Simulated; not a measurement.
## TlSbS3 (model cell, started as cubic perovskite with Sb in the octahedra), mode at q = (-0.5, -0.5, -0.5) of 141.1i cm⁻¹, pattern of space group no. 139: energy from the parent against largest atomic shift, fitted and tested on a withheld row

System: TlSbS3 (model cell, started as cubic perovskite with Sb in the octahedra), mode at q = (-0.5, -0.5, -0.5) of 141.1i cm⁻¹, pattern of space group no. 139, 2 Tl, 2 Sb and 6 S in the cell. Cell as run: a = 7.009, b = 7.009, c = 7.009 Å, angles 90.0, 60.0, 60.0°, 10 atoms. From the study “TlSbS3 (model cell, started as cubic perovskite with Sb in the octahedra): a soft mode frozen in”.

Method: DFT LDA, scalar-relativistic, plane waves, PAW; PAW set soft_1. Settings shared by all rows: cutoff 420 eV, 8×8×8 k-mesh, Methfessel-Paxton occupations, smearing width 0.2 eV. Each path keeps the symmetry of its pattern, so a lower phase may lie along a pattern not tried. Spin-orbit coupling is left out, which can matter for the heavy elements here. The starting cell was built on a prototype and not taken from a measurement, so the phase need not exist.

Computed values, one withheld:

```tsv
largest atomic shift (Å)	energy from the parent (meV/atom)
0	0.00
0.04	-0.64
0.08	-2.54
0.14	?
0.22	-16.11
0.32	-26.09
0.45	-30.40
0.6	-24.41
```

Q: Choose a law, fit it, and give the withheld energy from the parent (largest atomic shift = 0.14 Å).

**Law.** Measured from the parent, where it is zero, the energy is expanded in even powers of the amplitude, as for a mode whose two signs are alike. In symbols, E = c2 u² + c4 u⁴ + c6 u⁶, with energy from the parent in meV/atom.

**Fit.** Least squares on 6 rows gives c2 = -407.327, c4 = 1692.39 and c6 = -2081.41.

```tsv
largest atomic shift (Å)	computed	fit	computed − fit
0.04	-0.64	-0.647	0.007
0.08	-2.54	-2.538	-0.002
0.22	-16.11	-15.986	-0.124
0.32	-26.09	-26.199	0.109
0.45	-30.40	-30.369	-0.031
0.6	-24.41	-24.414	0.004
```

The quadratic term is negative, so the parent is unstable along this mode; the fit's minimum lies at u = 0.425 Å, 30.6 meV/atom down.

**Prediction.** At largest atomic shift = 0.14 Å the law predicts -7.349 meV/atom. The computed value is -7.41 meV/atom, 0.061 below the prediction (0.8 % of it). The row lies between fitted rows, so this is an interpolation. The miss is about equal to the rms residual of the fit, 0.069.

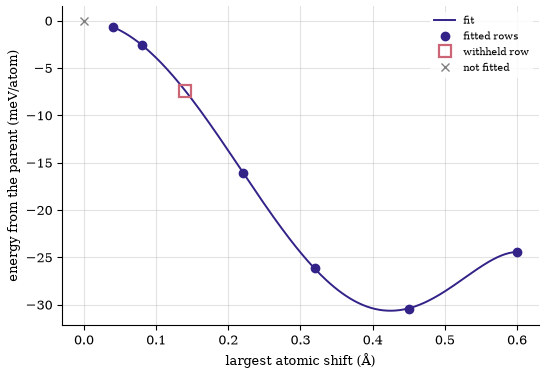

The rows, the fitted law and the withheld row.

Wall times in the study that this comes from, which may hold more runs than are used here (LDA, TlSbS3, cutoff 420 eV), all on 4 threads of Arm Neoverse V1, shared host:

| run | atoms | k-mesh | q-mesh | runs | wall time |
| --- | --- | --- | --- | --- | --- |
| SCF | 5 | 4×4×4 | – | 1 | 1.3 s |
| cell relaxation | 5 | 8×8×8 | – | 3 | 5.1 to 9.7 s each |
| SCF | 5 | 8×8×8 | – | 1 | 14 s |
| DFPT phonons | 5 | 8×8×8 | – | 1 | 55 s |
| DFPT phonons | 5 | 8×8×8 | 2×2×2 | 1 | 4.2 min |
| SCF | 10 | 8×6×6 | – | 26 | 13 to 35 s each |
| cell relaxation | 10 | 8×6×6 | – | 3 | 2.9 to 6.9 min each |
| cell relaxation | 10 | 6×8×6 | – | 1 | 78 s |
| DFPT phonons | 10 | 6×8×6 | – | 1 | 11 min |
| cell relaxation | 10 | 6×6×8 | – | 2 | 38 to 58 s each |
| DFPT phonons | 10 | 6×6×8 | – | 2 | 13 to 14 min each |
| SCF | 10 | 8×8×8 | – | 8 | 6.1 to 18 s each |

[Logs are printed without paths, hosts, clocks, repeated set-up lines and the standing remarks that a program may print on its own settings, such as how far it seeks lower states.]

[Hosts, paths, dates, database ids (printed as entryN), source tags and the programs' standing remarks are cut or masked in the printed files.]
